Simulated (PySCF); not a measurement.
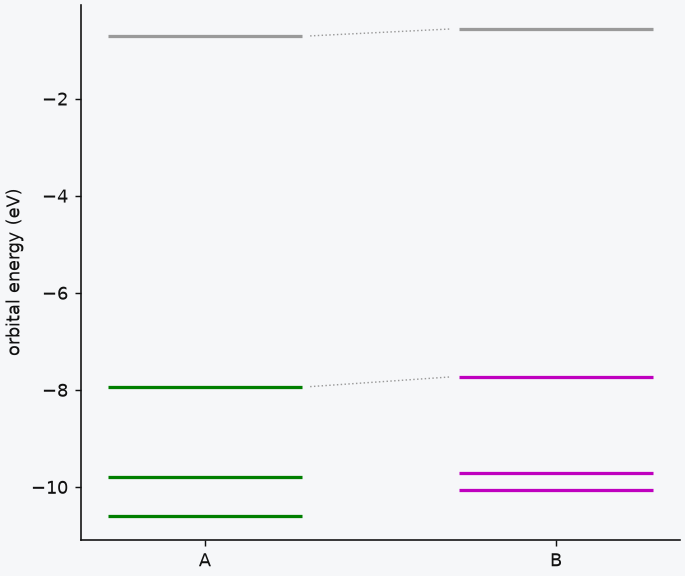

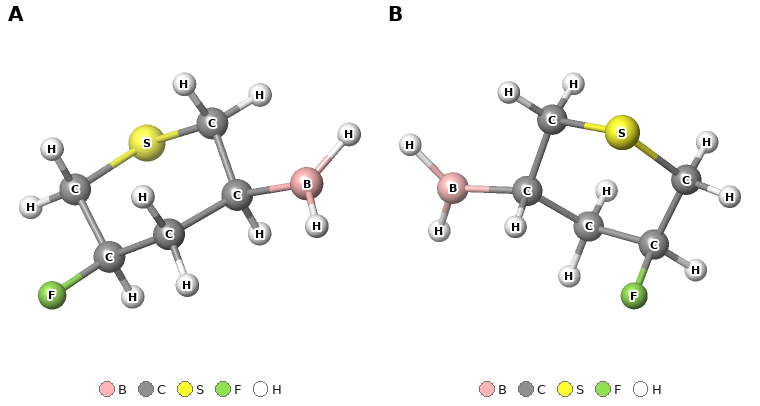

Related molecules: A is C₅H₁₀BFS, SMILES B[C@@H]1CSC[C@H](F)C1; B is C₅H₁₀BFS, SMILES B[C@@H]1CSC[C@@H](F)C1. Frontier orbital energies, CAM-B3LYP/def2-SVPD in PySCF 2.14.0, at a GFN2-xTB geometry (no frequency check); drawn are at most three filled levels and, in grey, the LUMO with any level within 0.03 eV of it; dotted lines join the HOMOs and the LUMOs.

> What does the change do to the frontier levels?

From A to B the HOMO rises by 0.20 eV and the LUMO rises by 0.14 eV, so the separation goes from 7.23 to 7.17 eV.

Limits of at least one run: one conformer of a flexible molecule; the tight-binding geometry is rougher than a DFT one and adds to the error.

Timing: of two timed runs behind this (TDDFT CAM-B3LYP/def2-SVPD; inputs of 18 atoms), the shorter took 2.4 min of wall time and the longer 2.8 min, on one thread of Intel Xeon at 2.5 GHz. The hosts were shared with other jobs.
